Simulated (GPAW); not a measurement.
**Mn pairs in GaAs: coupling against concentration**

A nearest pair of Mn atoms sits in cells of GaAs of growing size. How does dilution change its coupling?

Method: PBE; plane waves with GPAW's PAW setups, scalar-relativistic, in GPAW 26.7.0.

## Step 1: The structure

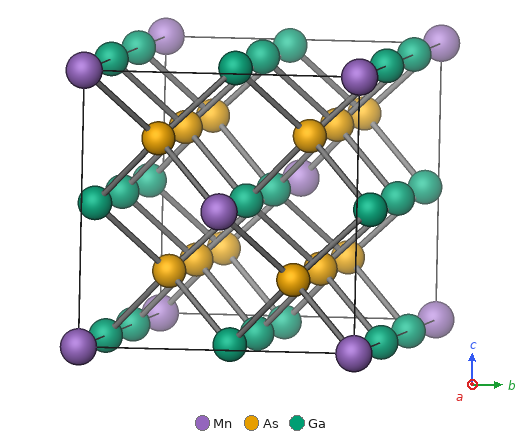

Start, viewed slightly off an axis; manganese purple, arsenic orange, gallium teal. Bonds to atoms that aren't drawn are left out. Some periodic images of atoms are drawn too.

This is the first member shown.

## Step 2: The first member

This run shows input and output; the others differ as the table says.

Contents of order1.py:

```python
import json
import numpy as np
from ase import Atoms
from ase.parallel import paropen, parprint
from gpaw import GPAW

atoms = Atoms(['Mn', 'As', 'Mn', 'As', 'Ga', 'As', 'Ga', 'As', 'Ga', 'As', 'Ga', 'As', 'Ga', 'As', 'Ga', 'As', 'Ga', 'As', 'Ga', 'As', 'Ga', 'As', 'Ga', 'As'],
    cell=[[16.959, 0.0, 0.0],
         [0.0, 5.653, 0.0],
         [0.0, 0.0, 5.653]],
    scaled_positions=[[0.0, 0.0, 0.0],
         [0.083333, 0.25, 0.25],
         [0.0, 0.5, 0.5],
         [0.083333, 0.75, 0.75],
         [0.166667, 0.0, 0.5],
         [0.25, 0.25, 0.75],
         [0.166667, 0.5, 0.0],
         [0.25, 0.75, 0.25],
         [0.333333, 0.0, 0.0],
         [0.416667, 0.25, 0.25],
         [0.333333, 0.5, 0.5],
         [0.416667, 0.75, 0.75],
         [0.5, 0.0, 0.5],
         [0.583333, 0.25, 0.75],
         [0.5, 0.5, 0.0],
         [0.583333, 0.75, 0.25],
         [0.666667, 0.0, 0.0],
         [0.75, 0.25, 0.25],
         [0.666667, 0.5, 0.5],
         [0.75, 0.75, 0.75],
         [0.833333, 0.0, 0.5],
         [0.916667, 0.25, 0.75],
         [0.833333, 0.5, 0.0],
         [0.916667, 0.75, 0.25]],
    pbc=True,
    magmoms=[4.5, 0.0, 4.5, 0.0, 0.0, 0.0, 0.0, 0.0, 0.0, 0.0, 0.0, 0.0, 0.0, 0.0, 0.0, 0.0, 0.0, 0.0, 0.0, 0.0, 0.0, 0.0, 0.0, 0.0])
atoms.calc = GPAW(mode={'name': 'pw', 'ecut': 450},
    xc='PBE',
    kpts={'size': (2, 5, 5), 'gamma': True},
    occupations={'name': 'fermi-dirac', 'width': 0.05},
    convergence={'density': 1e-05, 'energy': 1e-05},
    maxiter=200,
    mixer={'name': 'pulay', 'beta': 0.05, 'nmaxold': 6, 'weight': 50},
    symmetry={'tolerance': 1e-4},
    txt='order1.txt')
e = atoms.get_potential_energy(force_consistent=True)
res = {'free_energy': e, 'energy_sigma0': atoms.get_potential_energy(), 'fermi_energy': atoms.calc.get_fermi_level()}
res['moments'] = atoms.get_magnetic_moments().tolist()
res['total'] = atoms.get_magnetic_moment()
parprint('site moments (muB):', np.round(res['moments'], 3))
parprint(f"total moment: {res['total']:.3f} muB")
parprint(f'free energy: {e:.6f} eV')
atoms.calc.write('order1.gpw')
with paropen('results.json', 'w') as f:
    json.dump(res, f)
```

Command:

```sh
> OMP_NUM_THREADS=1 mpirun -n 4 gpaw python order1.py > order1.log
```

Numbers of over 12 decimals in the logs are rounded to 6 here.

The program printed:

```text
site moments (muB): [ 3.609e+00 -6.300e-02  3.609e+00 -6.300e-02  3.100e-02  0.000e+00
  3.100e-02  0.000e+00  3.000e-03 -2.000e-03  3.000e-03 -2.000e-03
  1.000e-03 -2.000e-03  1.000e-03 -2.000e-03  3.000e-03  0.000e+00
  3.000e-03  0.000e+00  3.100e-02 -6.300e-02  3.100e-02 -6.300e-02]
total moment: 8.000 muB
free energy: -110.065649 eV

--- order1.txt ---
Input parameters:
  mode=PW(ecut=450),
  convergence={'density': 1e-05, 'energy': 1e-05},
  kpts=MonkhorstPack(size=(2, 5, 5), gamma=True),
  maxiter=200,
  mixer=Pulay(name='pulay', nmaxold=6, beta=0.05, weight=50, sigma=0.015, g_ss=None),
  occupations=Occupations(name='fermi-dirac', width=0.05),
  symmetry=Symmetry(tolerance=0.0001),
  xc=XC(name='PBE')

Diagonalizing LCAO Hamiltonian
Converting LCAO to pw mode
    .-----------------------------------------.
   /|                                         |
  / |  As            As            As         |
 *  |                                         |
 |  |       As            As            As    |
 |Mn|           Ga             Ga             |
 |  |   Ga    As      Ga    As      Ga    As  |
 |  .-----------------------------------------.
 | / As            As            As          /
 |/       Ga           Ga            Ga     /
 Mn------------Ga------------Ga------------*

Atoms  # Å, Bohr magnetons
|    | symbol |         x |        y |        z |    initial magnetic moments |
|----|--------|-----------|----------|----------|-----------------------------|
|  0 |     Mn |  0.000000 | 0.000000 | 0.000000 | ( 0.0000,  0.0000,  4.5000) |
[...]
Zero:              0.489302
  External:          0.000000
  Xc:             -144.791097
  Entropy:          -0.017622
  Spinorbit:         0.000000
  ----------------------------
  Free energy:    -110.065649
  Extrapolated:   -110.056838

dipole moment: (-76.043833, -84.858894, -84.858894)  # |e|*Ang

Total magnetic moment: (0.000000, 0.000000, 8.000113)

Local magnetic moments
|        x |        y |         z |
|----------|----------|-----------|
| 0.000000 | 0.000000 |  3.609312 |  # Mn   0
| 0.000000 | 0.000000 | -0.062955 |  # As   1
| 0.000000 | 0.000000 |  3.609312 |  # Mn   2
| 0.000000 | 0.000000 | -0.062955 |  # As   3
| 0.000000 | 0.000000 |  0.030736 |  # Ga   4
[...]
| 0.000000 | 0.000000 |  0.030736 |  # Ga  20
| 0.000000 | 0.000000 | -0.062955 |  # As  21
| 0.000000 | 0.000000 |  0.030736 |  # Ga  22
| 0.000000 | 0.000000 | -0.062955 |  # As  23

Fermi level: 4.922
Eigenvalues  # (at kpt = [0.000, 0.000, 0.000])
| band index |      eig [eV] | occ [0-1] |      eig [eV] | occ [0-1] |
|------------|---------------|-----------|---------------|-----------|
|          0 |       -76.364 |     1.000 |       -72.377 |     1.000 |
|        ... |               |           |               |           |
|         52 |         3.031 |     1.000 |         4.085 |     1.000 |
|         53 |         3.031 |     1.000 |         4.228 |     1.000 |
|         54 |         3.069 |     1.000 |         4.515 |     1.000 |
|         55 |         3.096 |     1.000 |         4.515 |     1.000 |
[...]
|         64 |         5.825 |     0.000 |         6.287 |     0.000 |
|         65 |         5.997 |     0.000 |         6.400 |     0.000 |
|         66 |         5.997 |     0.000 |         6.529 |     0.000 |
|        ... |               |           |               |           |
|         81 |         8.292 |     0.000 |         8.575 |     0.000 |

No gap
No difference between direct/indirect transitions


[key lines of the parts left out:]
Converged in 28 steps
```

It took 3.6 min on 4 MPI ranks of AMD EPYC 7B13 (Zen 3), shared host; peak memory 1.9 GiB; 14 min of CPU time.

After 28 cycles the largest moment stands at 3.61 μB.

## Step 3: The series

The mesh follows the cell. Each member is run with parallel and with opposed moments. For E = −J e1·e2 with unit vectors, counted once a pair, J = (E_opposed − E_parallel) / 2n, n being the images of the partner at that distance, since the cell repeats. Farther images are folded into J, and in so small a cell they can weigh as much as the nearest, so J is an effective number of this cell and no pair coupling.

```
share of the sites  atoms, n  parallel (eV)  opposed (eV)  opposed less parallel (meV)  J (meV)  mean moment, parallel (μB)  mean moment, opposed (μB)  net moment, parallel (μB a cell)
             0.167     24, 4      -110.0656     -109.5969                      +468.79   +58.60                        3.61                       3.35                              8.00
             0.250     16, 4       -77.1340      -76.6782                      +455.79   +56.97                        3.61                       3.34                              8.00
             0.500      8, 4       -44.2511      -43.8824                      +368.68   +46.09                        3.62                       3.32                              7.96
```

```
share of the sites 0.250: J = +455.79 / (2 × 4) = +56.97 meV
```

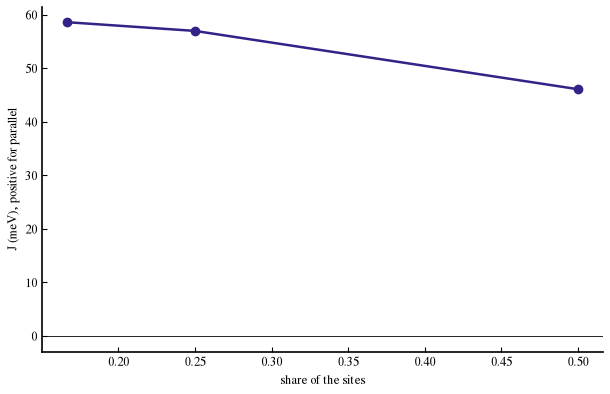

Coupling along the series.

## Step 4: Results

```json
{
 "strongest coupling": "+58.60 meV at share of the sites 0.167",
 "parallel lower at": "0.167, 0.250, 0.500",
 "opposed lower at": "no member"
}
```

In words: Parallel moments are lower wherever the coupling is resolved; it is strongest at share of the sites 0.167, +58.60 meV, and stands at +46.09 meV for the last member. Differences under about 1 meV are not resolved, and mesh and smearing were not tested in this series. The atoms were not relaxed, which can shift moments and couplings. The cells are small and neutral, with no compensating defects, so carriers and concentrations exceed those of most samples. Trends hold for the rows shown; the series may have further members. Spin–orbit coupling is left out.

[Logs and program files are shortened in this print: banners, set-up blocks, solver, clock and traceback lines can be left out without a mark of their own.]

[Logs are printed without paths, hosts, clocks, repeated set-up lines and the standing remarks that a program may print on its own settings, such as how far it seeks lower states.]

[Hosts, paths, dates, database ids (printed as entryN), source tags and the programs' standing remarks are cut or masked in the printed files.]

[Where a cell is said to come from a database of computed structures, the database is the Materials Project.]
